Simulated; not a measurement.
# Al(111) / 5.5 Å vacuum / Ti(0001): current against voltage, part 2 of 2

Aim: the current through Al(111) / 5.5 Å vacuum / Ti(0001) against voltage, with the density solved under bias.

unnamed code; plane-wave DFT, PBE, PAW files; density and current solved under bias between two reservoirs (Landauer), atoms on ideal sites.

So far: Set-up; Under bias.

**2. Under bias (continued)**

Table of Hartree potential energy less that at 0 V, planar mean by z:

```csv
z (Å),0.3 V (eV),-0.3 V (eV),0.6 V (eV),-0.6 V (eV)
0,-0.0144,0.0107,-0.0244,0.0183
5,0.130,-0.131,0.269,-0.268
10,0.146,-0.144,0.296,-0.291
15,0.143,-0.142,0.291,-0.286
20,0.143,-0.135,0.289,-0.270
25,0.142,-0.136,0.287,-0.268
30,0.140,-0.136,0.283,-0.271
35,-0.129,0.123,-0.275,0.252
40,-0.141,0.138,-0.286,0.279
45,-0.141,0.139,-0.285,0.280
50,-0.149,0.149,-0.297,0.298
55,-0.151,0.152,-0.301,0.304
60,-0.155,0.155,-0.308,0.311
65,-0.0224,0.0188,-0.0407,0.0349
```

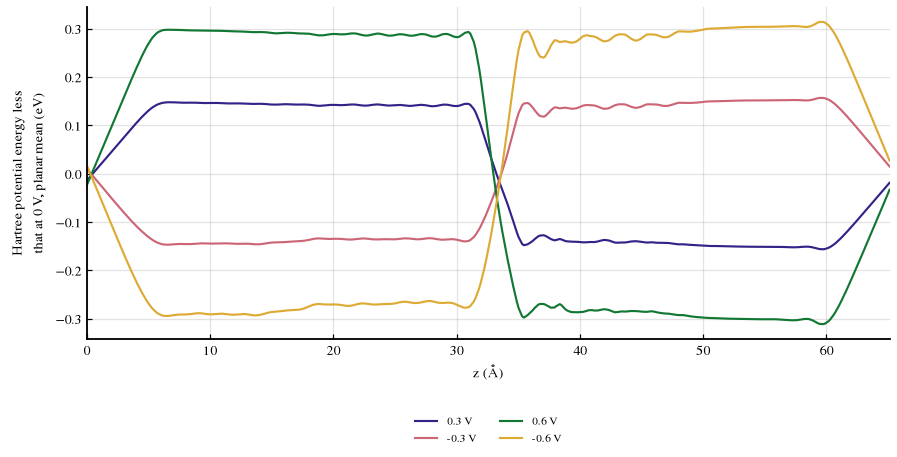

Hartree potential energy less that at 0 V, planar mean, plotted against z.

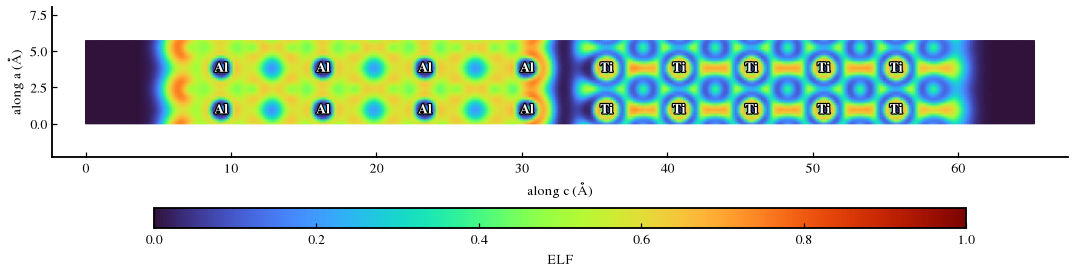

ELF in the ca plane at fractional y = 0.667, with atoms of Al and Ti within 0.2 Å of it. It is the smooth field of the valence electrons, not physical close to the nuclei.

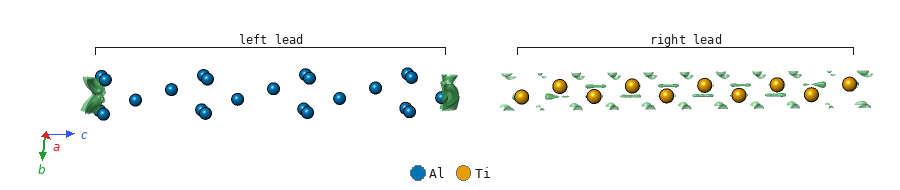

Surface of ELF = 0.68.

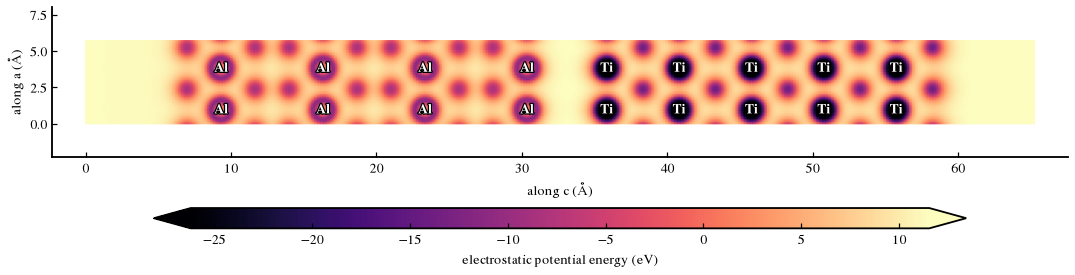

Electrostatic potential energy in the ca plane at fractional y = 0.667, with atoms of Al and Ti within 0.2 Å of it. With pseudopotentials it is smooth inside the atoms' cores, unlike the true potential.

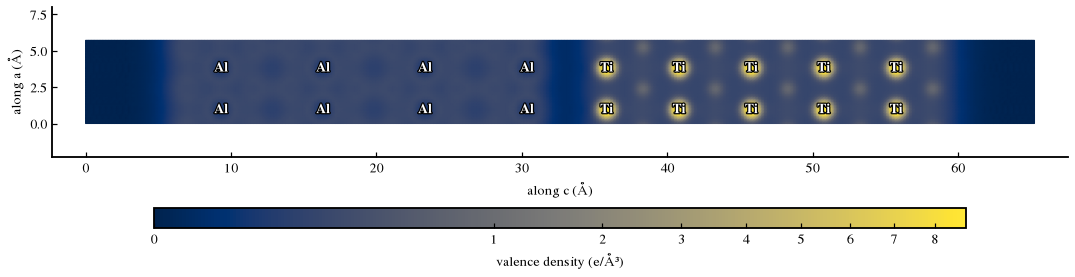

Valence density in the ca plane at fractional y = 0.667, with atoms of Al and Ti within 0.2 Å of it. It is the smooth field of the valence electrons, not physical close to the nuclei. The colour scale is stretched toward low values.

The biased cycles converged, and the potential of a lead differs from one period to the next by at most 49 meV, within some hundredths of an eV as wanted.

By hand: at 0.6 V the transmission averages 0.0658 per spin between −V/2 and V/2, so I ≈ G0 T V = 7.748×10⁻⁵ S × 0.0658 × 0.6 V = 3.1e-6 A, against 3.1e-6 A from the program's sum.

**3. Differences of the sweep**

This step: plane-wave DFT, PBE, PAW files; density and current solved under bias between two reservoirs (Landauer), differences of the sweep.

Table of dI/dV by differences by bias:

```csv
bias (V),dI/dV by differences (G0 a cell)
-0.450,0.0999
-0.150,0.109
0.150,0.0824
0.450,0.0523
```

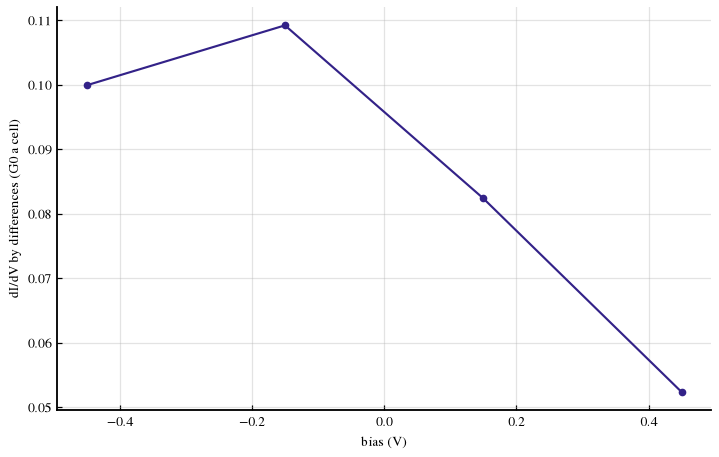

dI/dV by differences against bias.

Rectification, by row:

```csv
|V| (V),I(+V) / |I(-V)|
0.3,0.7543
0.6,0.6443
```

**4. Outcome**

```yaml
conductance_at_0_v: 1.0e14 S/m²
current_density_at_minus_0p6_v: -6.85e13 A/m²
current_density_at_minus_0p3_v: -3.58e13 A/m²
current_density_at_0p3_v: 2.70e13 A/m²
current_density_at_0p6_v: 4.41e13 A/m²
voltage_drop_at_0p6_v: 0.572 V
```

What this shows: The junction passes 4.4e13 A/m² at 0.6 V and has a conductance of 1.0e14 S/m² at 0 V. With 0.095 G0 per surface cell the junction lies between tunnelling and contact. 95.4 % of the bias falls between the cuts in the two leads at 0.6 V, the rest at the reservoirs. From 0.3 to 0.6 V in size, I/V changes by a factor of 0.82 on the positive branch (sublinear) and 0.96 on the negative one (near linear). At ±0.6 V the current is 1.6 times larger when the upper lead has the higher Fermi level, and the half mesh gives the same sense (1.5). The program's estimate of what unresolved edges and levels may hide is 0.61 times the current at worst; it passes a fifth at 0.3 and 0.6 V, so those currents, and ratios taken from them, are uncertain by as much. On every other k-point the current differs by up to 5.2 % (at 0.6 V), a sign, though no proof, that the mesh serves. Ti(0001) is compressed by 3.0 % in plane to fit Al(111), at its own atomic volume. 1 further run is left out: refused by the program, or repeats without effect or without named leads.

Measured cost of a run of the study that this comes from (SCF and current under bias, PBE, Ti10Al11, 21 atoms, k-mesh 8×8×1, cutoff 420 eV): 6.6 min on 4 threads of Intel Xeon Platinum 8259CL at 2.50GHz (Skylake/Cascade Lake), shared host.

[Logs are printed without paths, hosts, clocks, repeated set-up lines and the standing remarks that a program may print on its own settings, such as how far it seeks lower states.]

[Hosts, paths, dates, database ids (printed as entryN), source tags and the programs' standing remarks are cut or masked in the printed files.]
